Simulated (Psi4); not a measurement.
**Run report: SiH3F, single-point calculation**

- system: SiH3F, SMILES F[SiH3]
- method: CASSCF/3-21G, RHF (Psi4 1.11)

The geometry comes from this level: PBE0-D4/def2-TZVP.

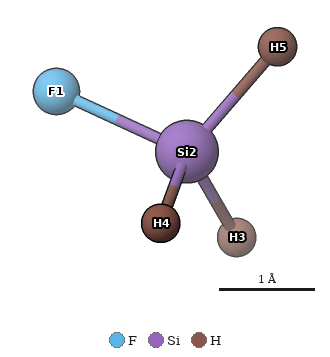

*The structure (ball-and-stick view, seen at a tilt; atoms are numbered from 1 in the order of the input).*

Bond lengths as drawn: F–Si 1.60 Å and H–Si 1.48 Å.

### Input (job.in)
```
memory 1600 MB

molecule m {
  0 1
  F     -2.40864492     0.30764741     1.62138501
  Si     0.08182514    -0.03647171    -0.05801459
  H     -0.69504127    -0.36396125    -2.72819761
  H      1.45244350    -2.30149745     0.85340032
  H      1.66390385     2.25519916     0.23319220
  units au
  symmetry c1
}

set scf_type df
set restricted_docc [11]
set mcscf_type df
set mcscf_algorithm ah
set mcscf_maxiter 40
set active [3]
set nat_orbs true
set mcscf_r_convergence 0.0001
set mcscf_e_convergence 1e-07
set r_convergence 1e-08
set df_scf_guess false

energy("casscf/3-21G")
```

Run as:
```bash
psi4 -n 1 job.in job.out
```

### Log
```
Psi4 1.11 release

   => Loading Basis Set <=

    Name: 3-21G
    Role: ORBITAL
    Keyword: BASIS

         ---------------------------------------------------------
                                   SCF
                              RHF Reference
                        1 Threads,   1525 MiB Core
         ---------------------------------------------------------

  ==> Geometry <==

    Molecular point group: c1
    Full point group: C1

    Geometry (in Bohr), charge = 0, multiplicity = 1:

       Center              X                  Y                   Z               Mass
    ------------   -----------------  -----------------  -----------------  -----------------
         F           -1.588006534214     0.219425834306     1.070847740354    18.998403162730
         SI           0.902463525786    -0.124693285694    -0.608551859646    27.976926534650
         H            0.125597115786    -0.452182825694    -3.278734879646     1.007825032230
         H            2.273081885786    -2.389719025694     0.302863050354     1.007825032230
         H            2.484542235786     2.166977584306    -0.317345069646     1.007825032230

  Running in c1 symmetry.

  Rotational constants: A =      2.81841  B =      0.47522  C =      0.47522 [cm^-1]
  Rotational constants: A =  84493.72033  B =  14246.69772  C =  14246.59317 [MHz]
  Nuclear repulsion =   63.042807294126760

  Charge       = 0
  Multiplicity = 1
  Electrons    = 26
  Nalpha       = 13
  Nbeta        = 13

  ==> Algorithm <==

  SCF Algorithm Type is DF.
  DIIS enabled.
  MOM disabled.
  Fractional occupation disabled.
  Guess Type is SAD.
  Energy threshold   = 1.00e-08
  Density threshold  = 1.00e-08
  Integral threshold = 1.00e-12

  ==> Primary Basis <==

  Basis Set: 3-21G
    Blend: 3-21G
    Number of shells: 18
    Number of basis functions: 28
    Number of Cartesian functions: 28
    Spherical Harmonics?: false
    Max angular momentum: 1

   => Loading Basis Set <=

    Name: (3-21G AUX)
    Role: JKFIT
    Keyword: DF_BASIS_SCF

  ==> Integral Setup <==

  DFHelper Memory: AOs need 0.003 GiB; user supplied 1.118 GiB.
  SCF_SUBTYPE=INCORE selected. In-core MEM_DF algorithm will be used.
  Using in-core AOs.

  ==> MemDFJK: Density-Fitted J/K Matrices <==

    J tasked:                   Yes
    K tasked:                   Yes
    wK tasked:                   No
    Memory [MiB]:              1144
    Algorithm:                 Core
    Schwarz Cutoff:           1E-12
    Mask sparsity (%):       0.2551
    Fitting Condition:        1E-10

   => Auxiliary Basis Set <=

  Basis Set: (3-21G AUX)
    Blend: DEF2-UNIVERSAL-JKFIT
    Number of shells: 81
    Number of basis functions: 308
    Number of Cartesian functions: 308
    Spherical Harmonics?: false
    Max angular momentum: 4

  Minimum eigenvalue in the overlap matrix is 3.8758299245E-02.
  Reciprocal condition number of the overlap matrix is 1.1642132155E-02.
    Using symmetric orthogonalization.

  ==> Pre-Iterations <==

  SCF Guess: Superposition of Atomic Densities via on-the-fly atomic UHF (no occupation information).

   -------------------------
    Irrep   Nso     Nmo
   -------------------------
     A         28      28
   -------------------------
    Total      28      28
   -------------------------

  ==> Iterations <==

                           Total Energy        Delta E     RMS |[F,P]|

   @DF-RHF iter SAD:  -387.36060794601815   -3.87361e+02   0.00000e+00
   @DF-RHF iter   1:  -388.03965023787794   -6.79042e-01   9.96728e-03 ADIIS/DIIS
   @DF-RHF iter   2:  -388.06553802146408   -2.58878e-02   5.99568e-03 ADIIS/DIIS
   @DF-RHF iter   3:  -388.07259243701753   -7.05442e-03   4.94369e-04 ADIIS/DIIS
   @DF-RHF iter   4:  -388.07280940674354   -2.16970e-04   6.50961e-05 DIIS
   @DF-RHF iter   5:  -388.07281323922552   -3.83248e-06   1.13500e-05 DIIS
   @DF-RHF iter   6:  -388.07281335019337   -1.10968e-07   2.63854e-06 DIIS
   @DF-RHF iter   7:  -388.07281335752441   -7.33104e-09   5.35569e-07 DIIS
   @DF-RHF iter   8:  -388.07281335782534   -3.00929e-10   5.40514e-08 DIIS
   @DF-RHF iter   9:  -388.07281335782784   -2.50111e-12   5.36367e-09 DIIS
  Energy and wave function converged.

  ==> Post-Iterations <==

    Orbital Energies [Eh]
    ---------------------

    Doubly Occupied:

       1A    -68.351894     2A    -26.126824     3A     -6.159495
       4A     -4.255561     5A     -4.255271     6A     -4.255270
       7A     -1.556145     8A     -0.766773     9A     -0.636336
      10A     -0.636334    11A     -0.616072    12A     -0.487464
      13A     -0.487447

    Virtual:

      14A      0.150448    15A      0.221044    16A      0.221060
      17A      0.283874    18A      0.422165    19A      0.458010
      20A      0.458011    21A      0.623974    22A      1.302521
      23A      1.332309    24A      1.332325    25A      2.297686
      26A      2.297694    27A      2.446282    28A      3.734863

    Final Occupation by Irrep:
              A
    DOCC [    13 ]
    NA   [    13 ]
    NB   [    13 ]

  @DF-RHF Final Energy:  -388.07281335782784

   => Energetics <=

    Nuclear Repulsion Energy =             63.0428072941267601
    One-Electron Energy =                -665.0494699743026104
    Two-Electron Energy =                 213.9338493223479816
    Total Energy =                       -388.0728133578278403

Computation Completed

Properties will be evaluated at   0.000000,   0.000000,   0.000000 [a0]

Properties computed using the SCF density matrix

 Multipole Moments:

 ------------------------------------------------------------------------------------
     Multipole            Electronic (a.u.)      Nuclear  (a.u.)        Total (a.u.)
 ------------------------------------------------------------------------------------

 L = 1.  Multiply by 2.5417464519 to convert [e a0] to [Debye]
 Dipole X            :         -2.6282501            3.2256518            0.5974017
 Dipole Y            :          0.3633250           -0.4457978           -0.0824728
 Dipole Z            :          1.7725927           -2.1753133           -0.4027206
 Magnitude           :                                                    0.7251719

 ------------------------------------------------------------------------------------

	total time  =          1 seconds =       0.02 minutes
  Constructing Basis Sets for MCSCF...

   => Loading Basis Set <=

    Name: (3-21G AUX)
    Role: JKFIT
    Keyword: DF_BASIS_SCF

         ---------------------------------------------------------
                Multi-Configurational Self-Consistent Field
                            (a 'D E T C I' module)

         ---------------------------------------------------------

   ==> Parameters <==

    EX LEVEL       =        4      H0 BLOCKSIZE  =     1000
    VAL EX LEVEL   =        0      H0 GUESS SIZE =     1000
    H0COUPLINGSIZE =        0      H0 COUPLING   =       NO
    MAXITER        =       12      NUM PRINT     =       20
    NUM ROOTS      =        1      ICORE         =        1
    PRINT LVL      =        1      FCI           =      YES
    R CONV         = 1.00e-08      MIXED         =      YES
    E CONV         = 1.00e-06      MIXED4        =      YES
    R4S            =       NO      REPL OTF      =       NO
    DIAG METHOD    =      SEM      FOLLOW ROOT   =        0
    PRECONDITIONER = DAVIDSON      UPDATE        = DAVIDSON
    S              =   0.0000      Ms0           =      YES
    GUESS VECTOR   =  H0BLOCK      OPENTYPE      =     NONE
    COLLAPSE SIZE  =        1      HD AVG        = EVANGELISTI
    MAX NUM VECS   =       13      REF SYM       =     AUTO
    IOPEN        =       NO

    EX ALLOW       =  1  1  1  1
    STATE AVERAGE  =  0(1.00)

   ==> CI Orbital and Space information <==

   ------------------------------------
               Space    Total     A
   ------------------------------------
                 Nso       28    28
                 Nmo       28    28
               Ndocc       13    13
               Nsocc        0     0
   ------------------------------------
               MCSCF Spaces
   ------------------------------------
         Frozen DOCC        0     0
     Restricted DOCC       11    11
              Active        3     3
     Restricted UOCC       14    14
         Frozen UOCC        0     0
   ------------------------------------

   ==> Setting up CI strings <==

    There are 3 alpha and 3 beta strings
    The CI space requires 9 (9.00E+00) determinants and 1 blocks

   ==> Setting up DF-MCSCF integrals <==

  DFHelper Memory: AOs need 0.003 GiB; user supplied 1.192 GiB.
  SCF_SUBTYPE=INCORE selected. In-core MEM_DF algorithm will be used.
  Using in-core AOs.

  ==> MemDFJK: Density-Fitted J/K Matrices <==

    J tasked:                   Yes
    K tasked:                   Yes
    wK tasked:                   No
    Memory [MiB]:              1220
    Algorithm:                 Core
    Schwarz Cutoff:           1E-12
    Mask sparsity (%):       0.2551
    Fitting Condition:        1E-10

   => Auxiliary Basis Set <=

  Basis Set: (3-21G AUX)
    Blend: DEF2-UNIVERSAL-JKFIT
    Number of shells: 81
    Number of basis functions: 308
    Number of Cartesian functions: 308
    Spherical Harmonics?: false
    Max angular momentum: 4

  DFHelper Memory: AOs need 0.003 GiB; user supplied 1.192 GiB.
  SCF_SUBTYPE=INCORE selected. In-core MEM_DF algorithm will be used.
  Using in-core AOs.

   ==> Starting DF-MCSCF iterations <==

           Iter         Total Energy       Delta E   Orb RMS    CI RMS  NCI NORB
   @DF-MCSCF  1:   -388.073095540438   -2.8218e-04  1.32e-04  4.04e-14    1    1  Initial CI
      Warning! Maxstep = 0.51, scaling to 0.50
   @DF-MCSCF  2:   -388.075235181039   -2.1396e-03  8.41e-04  5.26e-08    2    1  TS
   @DF-MCSCF  3:   -388.078044089835   -2.8089e-03  1.06e-03  6.50e-07    2    1  TS
   @DF-MCSCF  4:   -388.078828848287   -7.8476e-04  5.47e-04  1.78e-10    3    1  TS, DIIS
   @DF-MCSCF  5:   -388.078991148674   -1.6230e-04  2.46e-04  7.76e-10    3    1  TS, DIIS
   @DF-MCSCF  6:   -388.079033012381   -4.1864e-05  7.28e-05  6.21e-09    3    1  TS, DIIS
   @DF-MCSCF  7:   -388.079035663687   -2.6513e-06  5.09e-05  3.88e-08    3    1  TS, DIIS
   @DF-MCSCF  8:   -388.079034260980    1.4027e-06  3.49e-05  3.38e-08    3    8  AH
   @DF-MCSCF  9:   -388.079034142379    1.1860e-07  4.88e-06  2.15e-10    3    8  AH
   @DF-MCSCF 10:   -388.079034141908    4.7061e-10  2.50e-07  2.15e-12    3    6  AH

          @DF-MCSCF has converged!

   @DF-MCSCF Final Energy: -388.079034141908210

   Computing CI Natural Orbitals

   ==> Starting CI iterations <==

    H0 Block Eigenvalue = -388.07903414

    Simultaneous Expansion Method (Block Davidson Method)
    Using 1 initial trial vectors

     Iter   Root       Total Energy       Delta E      C RMS

   @CI  0:     0   -388.079034141908   -3.9445E+00   1.1910E-13
    Warning: Norm of correction (root 0) is < 1.0E-13
   @CI  1:     0   -388.079034141908   4.4409E-16   2.8899E-14 c

   ==> Energetics <==

    SCF energy =         -388.072813357827840
    Total MCSCF energy = -388.079034141908210

   ==> MCSCF root 0 information <==

    MCSCF Root 0 energy =  -388.079034141908096

   Active Space Natural occupation numbers:

         A   1.995536         A   1.995536         A   0.008928

   The 9 most important determinants:

    *   1    0.997766  (    0,    0)  12AX 13AX
    *   2   -0.047244  (    1,    1)  12AX 14AX
    *   3   -0.047242  (    2,    2)  13AX 14AX
    *   4    0.000000  (    0,    1)  12AX 13AA 14AB
    *   5    0.000000  (    1,    0)  12AX 13AB 14AA
    *   6   -0.000000  (    1,    2)  12AA 13AB 14AX
    *   7   -0.000000  (    2,    1)  12AB 13AA 14AX
    *   8    0.000000  (    0,    2)  12AA 13AX 14AB
    *   9    0.000000  (    2,    0)  12AB 13AX 14AA

Properties will be evaluated at   0.000000,   0.000000,   0.000000 [a0]

Properties computed using the CASSCF density matrix

 Multipole Moments:

 ------------------------------------------------------------------------------------
     Multipole            Electronic (a.u.)      Nuclear  (a.u.)        Total (a.u.)
 ------------------------------------------------------------------------------------

 L = 1.  Multiply by 2.5417464519 to convert [e a0] to [Debye]
 Dipole X            :         -2.6399201            3.2256518            0.5857317
 Dipole Y            :          0.3649394           -0.4457978           -0.0808583
 Dipole Z            :          1.7804713           -2.1753133           -0.3948420
 Magnitude           :                                                    0.7109992

 ------------------------------------------------------------------------------------

    Psi4 run time: 0:00:00.67
```

### Key numbers

- outcome: converged
- total energy: −388.079034 hartree
- SCF energy: −388.072813 hartree
- CASSCF energy: −388.079034 hartree
- correlation energy: −0.006221 hartree
- basis functions: 28
- hardware: 1 thread of Intel Xeon (Granite Rapids), 64 GiB of memory available, shared host
- wall time: 1.4 s
- peak memory: 0.2 GiB

### Notes

Settings chosen away from the usual ones: r_convergence set to 1e-08; df_scf_guess set to false. The record of the run, not the program, notes: active space taken by orbital order; may be a local solution.
